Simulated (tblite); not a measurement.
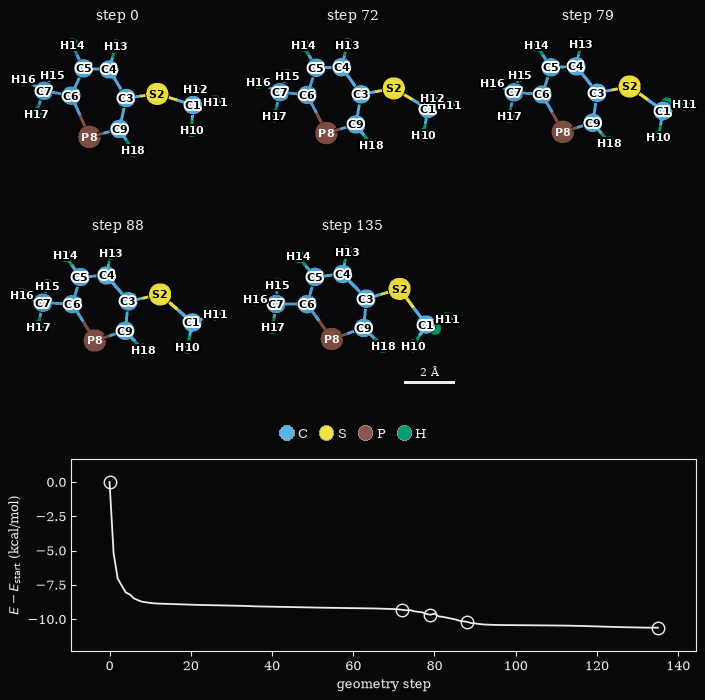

Frames of a relaxation of C7H9PS, marked on the history of the run. A ball-and-stick model, seen from a free direction.

These are results of tblite 0.8.0, GFN2-xTB geometry optimisation, gas phase, not measurements. 

**What happens along the run?**

After 135 geometry steps the energy has fallen by 10.6 kcal/mol. The largest move after the best rigid fit is that of H12, 1.22 Å. Largest moves by element: H 1.22 Å, S 0.90 Å, C 0.81 Å, P 0.53 Å. Some distances before and after: C6–P8 1.851 → 1.741 Å, P8–C9 1.835 → 1.734 Å, C4–H13 1.108 → 1.080 Å, C5–C6 1.413 → 1.387 Å. Among the angles between lasting bonds that change: C1–S2–C3 100.2° → 104.7°, S2–C1–H11 109.6° → 105.5°, S2–C3–C9 119.1° → 123.1°. Groups turn about S2–C3 by about 65°. From step 0 to 72: H12 moves most (0.37 Å), energy −9.31 kcal/mol. From step 72 to 79: H10 moves most (0.27 Å), energy −0.36 kcal/mol. From step 79 to 88: H10 moves most (0.33 Å), energy −0.52 kcal/mol. From step 88 to 135: H18 moves most (0.42 Å), energy −0.43 kcal/mol.

The GFN2-xTB geometry optimisation behind this (18 atoms in its input) took 0.95 s of wall time on one thread of AMD EPYC 9R14, with a peak memory of 0.18 GiB. The host was shared with other jobs, which can slow a run.
